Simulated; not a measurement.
# Calculations on CH₅B and related structures

## 1. Relaxation

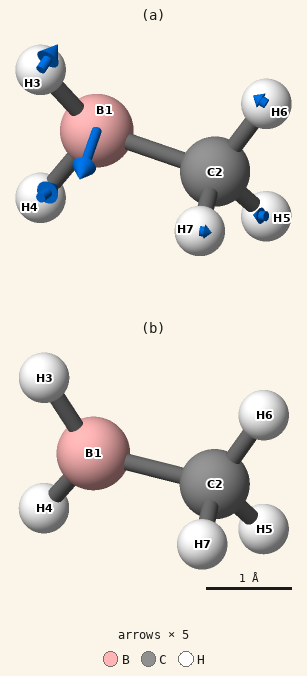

The structure of CH$_{5}$B before (top) and after (bottom) a relaxation, at one scale. The blue arrows give the displacements, 5 times their true length.

Style: ball-and-stick. Shown from a free direction.

Method: RKS PBE0-D4/def2-TZVP. Settings: force threshold 0.005 eV/Å; at most 200 steps.

> Describe what moved and what it gained.

The energy falls by 34.6 kJ/mol in 6 geometry steps. The largest force component goes from 2.5 to 0.0011 eV/Å. B1 moves most after the best rigid fit: 0.18 Å. Largest moves by element: B 0.18 Å, H 0.08 Å, C 0.01 Å. Among the contacts that change: B1–C2 1.592 → 1.548 Å, B1–H3 1.212 → 1.199 Å, C2–H7 1.096 → 1.105 Å. Bond angles that change, for instance: H3–B1–H4 112.7° → 118.1°, B1–C2–H7 108.2° → 103.3°, C2–B1–H3 117.7° → 120.9°. The run took about 13 core-seconds on a shared host.

## 2. Relaxation

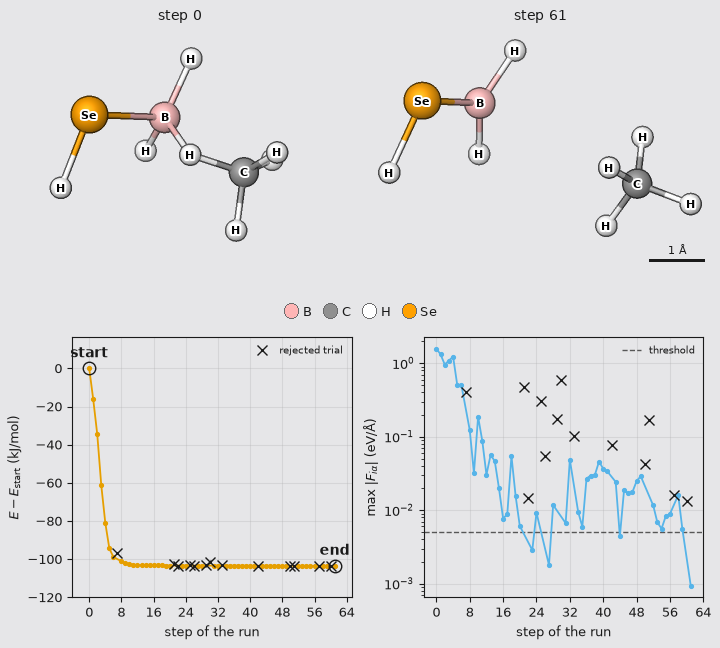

First and last geometry of a relaxation of CH₇BSe (started from a transition state, displaced along its imaginary mode), with the history of the run. A ball-and-stick model, seen from a free direction.

Method: RKS PBE0-D4/def2-TZVP. Settings: force threshold 0.005 eV/Å; at most 200 steps.

Did the run converge, and what did it change?

It converged. Over 48 accepted moves (61 points after the start) the energy falls by 103.5 kJ/mol. Largest force component: 1.6 eV/Å at the start, 0.00094 eV/Å at the end. The line search rejected the trial steps at points 7, 21, 22, 25, 26, 29, 30, 33 and more of the run, counted from 0. The forces were under the threshold at step 23 (counted from 0), but the run went on from there. The largest move after the best rigid fit is that of an H atom, 1.39 Å. Largest moves by element: H 1.39 Å, B 0.93 Å, C 0.74 Å, Se 0.63 Å. Near-neighbour distances that change, for instance: B–H 1.336 → 3.445 Å, H–Se 2.063 → 3.720 Å, B–C 1.876 → 3.507 Å, B–Se 2.055 → 1.899 Å. Bonds break: B–H (1.34 → 3.44 Å). Bond angles that change, for instance: H–C–H 134.4° → 109.5°, H–C–H 95.2° → 109.6°, H–C–H 98.7° → 109.5°. The run took of the order of 7 core-minutes on a shared host.

## 3. Reaction

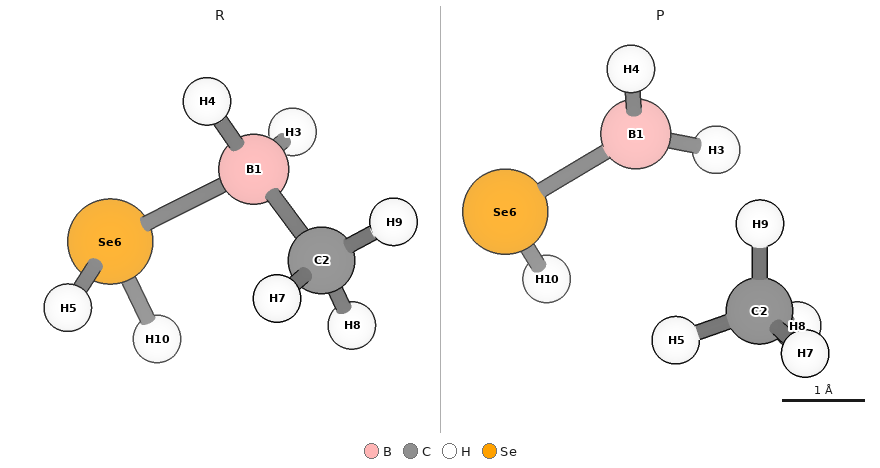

Reactant (R) and product (P) of one elementary step of CH7BSe. A ball-and-stick model, seen from a free direction.

Stationary points at PBE0-D4/def2-TZVP, single-point energies with CCSD(T)/CBS, PBE-QIDH, SPW92 (LDA), RPA@PBE (def2-TZVPP where no basis is named). The energies are electronic, without zero-point or thermal terms, and both ends are the minima reached downhill from the saddle, with any fragments still in contact. CCSD(T)/CBS stands for a frozen-core estimate: MP2 correlation extrapolated from def2-TZVPP and def2-QZVPP, CCSD(T) minus MP2 from the smaller set.

R:
```xyz
10

B     0.4399    0.7635   -0.0019
C    -1.0196    0.3657   -0.4989
H     0.5290    1.4617    0.9842
H     1.2685    1.0340   -0.8434
H     1.1552   -1.9906   -0.2233
Se    1.4386   -0.9817    0.8115
H    -1.0249   -0.3749   -1.3055
H    -1.6723   -0.0031    0.2993
H    -1.5017    1.2642   -0.9015
H     0.3874   -1.5389    1.6794
```

P:
```xyz
10

B     1.4137    0.7035    0.7183
C    -1.4889   -0.1638   -1.0489
H     0.6437    1.1871    1.4843
H     1.7818    1.2541   -0.2714
H    -0.9042   -1.0818   -1.0998
Se    2.1490   -1.0208    1.0244
H    -2.3801   -0.2624   -1.6683
H    -1.7838    0.0218   -0.0162
H    -0.8878    0.6702   -1.4113
H     1.4566   -1.3080    2.2888
```

Q: What is the transition state like, and how high is the barrier?

A: Counted by bonded pieces, R holds CH₇BSe and P holds BH₃Se + CH₄. From R over the saddle to P, a bond forms: C2–H5 (3.22 → 1.48 → 1.09 Å). Bonds break: B1–C2 (1.59 → 1.72 → 3.51 Å), H5–Se6 (1.47 → 1.74 → 3.72 Å). Bonds that stay but change much: B1–Se6 (2.17 → 2.20 → 1.90 Å). The saddle has one imaginary mode, 819i cm⁻¹. With CCSD(T)/CBS the barrier is 88.0 kJ/mol from R and 154.2 kJ/mol from P, and P lies 66.2 kJ/mol below R.

```csv
level,barrier from R (kJ/mol),barrier from P (kJ/mol),P less R (kJ/mol)
CCSD(T)/CBS,88.0,154.2,−66.2
PBE-QIDH,84.2,139.6,−55.4
SPW92 (LDA),54.6,72.9,−18.3
RPA@PBE,94.3,161.1,−66.8
```

Against CCSD(T)/CBS, PBE-QIDH comes closest on the barrier from R (−3.8 kJ/mol) and SPW92 (LDA) misses most (−33.4 kJ/mol).

Saddle geometry:

```xyz
10

B     0.5779    0.5745    0.0634
C    -0.9609    0.1615   -0.5920
H     0.4277    1.2121    1.0586
H     1.2886    0.9432   -0.8230
H     0.1178   -0.7082   -0.0583
Se    1.5958   -1.2782    0.6681
H    -0.9907   -0.4443   -1.5003
H    -1.7077   -0.1992    0.1169
H    -1.2271    1.1838   -0.8728
H     0.8786   -1.4454    1.9394
```

The saddle point in the same view, with dashed sticks for the bonds that form or break:

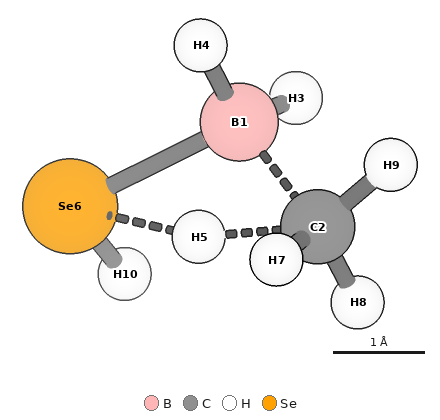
